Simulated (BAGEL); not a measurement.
# GaHCl (SMILES [Cl][GaH]) at UHF/6-31G(d) (density fitting with qzvpp-jkfit, spherical functions)

What is the vertical doublet–quartet gap of GaHCl at UHF/6-31G* (density fitting with qzvpp-jkfit, spherical functions)? 

The calculation is run with BAGEL 1.2.2.

4 further runs of the same task are left out: 2 that didn't finish, 2 set aside as unsound or not needed.

### 1 Starting point

GaHCl: 3 atoms, total charge 0, spin state doublet. SMILES: `[Cl][GaH]`. Geometry: relaxed at PBE0-D4/def2-TZVP.

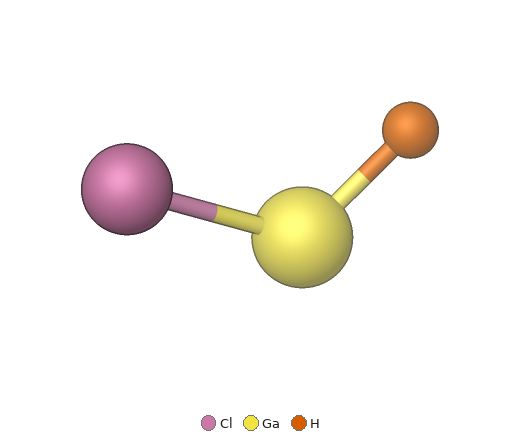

The structure, seen from a chosen angle (chlorine pink, gallium yellow, hydrogen orange).

### 2 A single-point energy at UHF/6-31G(d) (density fitting with qzvpp-jkfit, spherical functions)

File input.json:

```json
{ "bagel" : [

{
  "title" : "molecule",
  "basis" : "6-31gs.json",
  "df_basis" : "qzvpp-jkfit",
  "angstrom" : "true",
  "geometry" : [
    { "atom" : "Cl", "xyz" : [       1.530700,      -0.191300,       0.805700 ] },
    { "atom" : "Ga", "xyz" : [      -0.331100,      -0.583500,      -0.232800 ] },
    { "atom" : "H", "xyz" : [      -1.210500,       0.710000,      -0.586300 ] }
  ]
},

{ "title" : "uhf", "nopen" : 1 },

{ "title" : "print", "file" : "orbitals.molden", "orbitals" : "true" }

]}
```

The basis set 6-31G* is read from a file made from the Basis Set Exchange's data (not shown).

The run is started by

```sh
$ BAGEL_NUM_THREADS=1 BAGEL input.json > input.out
```

Standard output:

```text
* using 1 threads per process

  ===============================================================
  ===============================================================

  *** Geometry ***

  { "atom" : "Cl", "xyz" : [      2.892604,     -0.361505,      1.522552 ] },
  { "atom" : "Ga", "xyz" : [     -0.625688,     -1.102655,     -0.439928 ] },
  { "atom" : "H", "xyz" : [     -2.287513,      1.341706,     -1.107946 ] },

  Number of auxiliary basis functions:      412

  Since a DF basis is specified, we compute 2- and 3-index integrals:
    o Being stored without compression. Storage requirement is 0.009 GB

  Number of basis functions:       52
  Number of electrons      :       49

    * METHOD: MOLECULE                             0.15

  *** Open-shell HF ***

  === Nuclear Repulsion ===
   141.6931163696

      * DIIS with orbital gradients will be used.

  === UHF iteration (6-31gs.json) ===
      0      -2382.97938970          0.02188687           0.06
      1      -2383.03678573          0.01247029           0.06
      2      -2383.04777925          0.00832756           0.06
      3      -2383.05116363          0.00119944           0.06
      4      -2383.05173024          0.00063196           0.06
      5      -2383.05194976          0.00015628           0.06
      6      -2383.05198161          0.00005757           0.06
      7      -2383.05198862          0.00002708           0.06
      8      -2383.05199093          0.00001251           0.06
      9      -2383.05199136          0.00000360           0.06
     10      -2383.05199139          0.00000188           0.06
     11      -2383.05199140          0.00000099           0.06
     12      -2383.05199140          0.00000034           0.06
     13      -2383.05199140          0.00000011           0.06
     14      -2383.05199140          0.00000005           0.06
     15      -2383.05199140          0.00000002           0.06
     16      -2383.05199140          0.00000001           0.06
    * SCF iteration converged.

    * S^2 (UHF) is 0.7605

    * Permanent dipole moment:
           (    0.830783,     0.278662,     0.473010) a.u.

    * METHOD: UHF                                  1.12

    * METHOD: PRINT                                0.01

  ===============================================================
```

It took 1.4 s on 1 thread of Arm Neoverse V1, shared host; peak memory 0.081 GiB.

### 3 The quartet at the same level

File job.json:

```json
{ "bagel": [

{
  "title": "molecule",
  "basis": "6-31gs.json",
  "df_basis": "qzvpp-jkfit",
  "angstrom": true,
  "geometry": [
    { "atom": "Cl", "xyz": [       1.530700,      -0.191300,       0.805700 ] },
    { "atom": "Ga", "xyz": [      -0.331100,      -0.583500,      -0.232800 ] },
    { "atom": "H", "xyz": [      -1.210500,       0.710000,      -0.586300 ] }
  ]
},

{
  "title": "uhf",
  "nopen": 3
},

{
  "title": "print",
  "file": "orbitals.molden",
  "orbitals": true
}

]}
```

The basis set 6-31G* is read from a file made from the Basis Set Exchange's data (not shown).

The run is started by

```sh
$ BAGEL_NUM_THREADS=1 BAGEL job.json > job.out
```

Standard output:

```text
* using 1 threads per process

  ===============================================================
  ===============================================================

  *** Geometry ***

  { "atom" : "Cl", "xyz" : [      2.892604,     -0.361505,      1.522552 ] },
  { "atom" : "Ga", "xyz" : [     -0.625688,     -1.102655,     -0.439928 ] },
  { "atom" : "H", "xyz" : [     -2.287513,      1.341706,     -1.107946 ] },

  Number of auxiliary basis functions:      412

  Since a DF basis is specified, we compute 2- and 3-index integrals:
    o Being stored without compression. Storage requirement is 0.009 GB

  Number of basis functions:       52
  Number of electrons      :       49

    * METHOD: MOLECULE                             0.15

  *** Open-shell HF ***

  === Nuclear Repulsion ===
   141.6931163696

      * DIIS with orbital gradients will be used.

  === UHF iteration (6-31gs.json) ===
      0      -2382.77961300          0.02075598           0.06
      1      -2382.84232667          0.01401210           0.06
      2      -2382.85575871          0.00984106           0.06
      3      -2382.86078216          0.00164529           0.06
      4      -2382.86236088          0.00122012           0.06
      5      -2382.86357756          0.00086860           0.06
      6      -2382.86464583          0.00046171           0.06
      7      -2382.86502737          0.00027499           0.06
      8      -2382.86516436          0.00021010           0.06
      9      -2382.86527585          0.00011658           0.06
     10      -2382.86529370          0.00005447           0.06
     11      -2382.86529617          0.00002033           0.06
     12      -2382.86529689          0.00001151           0.06
     13      -2382.86529722          0.00000591           0.06
     14      -2382.86529728          0.00000234           0.06
     15      -2382.86529728          0.00000125           0.06
     16      -2382.86529728          0.00000087           0.06
     17      -2382.86529728          0.00000068           0.06
     18      -2382.86529728          0.00000044           0.06
     19      -2382.86529728          0.00000029           0.06
     20      -2382.86529729          0.00000013           0.06
     21      -2382.86529729          0.00000006           0.06
     22      -2382.86529728          0.00000004           0.06
     23      -2382.86529729          0.00000002           0.06
     24      -2382.86529729          0.00000001           0.06
     25      -2382.86529729          0.00000001           0.06
    * SCF iteration converged.

    * S^2 (UHF) is 3.7630

    * Permanent dipole moment:
           (    1.003057,    -0.514307,     0.492263) a.u.

    * METHOD: UHF                                  1.65

    * METHOD: PRINT                                0.01

  ===============================================================
```

Wall time 1.9 s (1 thread of Arm Neoverse V1, shared host); peak memory 0.081 GiB.

### 4 Outcome

Level: UHF/6-31G* (density fitting with qzvpp-jkfit, spherical functions).

| quantity | value |
| --- | --- |
| doublet: total energy | -2383.05199 Eh |
| doublet: dipole moment | 2.53 D |
| doublet: ⟨S²⟩ | 0.760 |
| quartet: total energy | -2382.86530 Eh |
| quartet: dipole moment | 3.13 D |
| quartet: ⟨S²⟩ | 3.763 |
| vertical energy of the quartet above the doublet | 5.080 eV |

**Reading.** At this shape the quartet lies 5.08 eV (117 kcal/mol) above the doublet.
